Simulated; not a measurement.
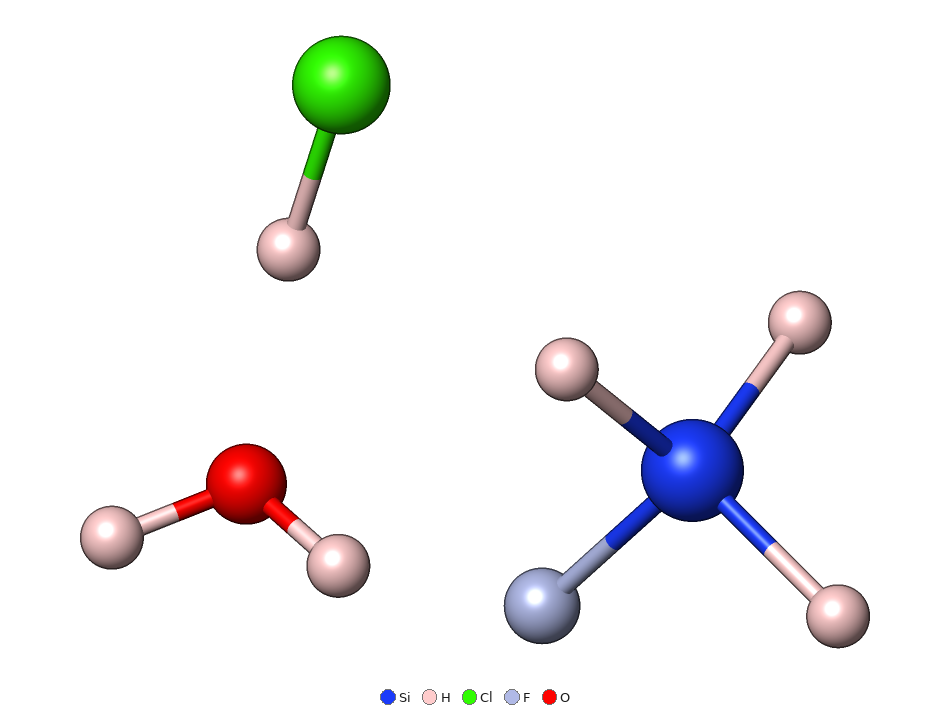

Harmonic vibrations computed with RKS PBE0-D4/def2-TZVP at a stationary point of the same level.

Is this a minimum or a saddle point?

A minimum: no imaginary frequency, and the lowest mode lies at 27 cm⁻¹.

How many vibrational modes are there, and where do they lie?

24 modes: 27, 44, 79, 131, 152, 194, 219, 285, 438, 673, 714, 715, 804, 840, 943, 959, 977, 1629, 2249, 2273, 2286, 2453, 3783, 3918 cm⁻¹.

Time and hardware: the PBE0-D4/def2-TZVP vibrational analysis behind this (10 atoms in its input) took 85 s (wall time) on 4 threads of Arm Neoverse V1. The host was shared with other jobs. The program was a development build.
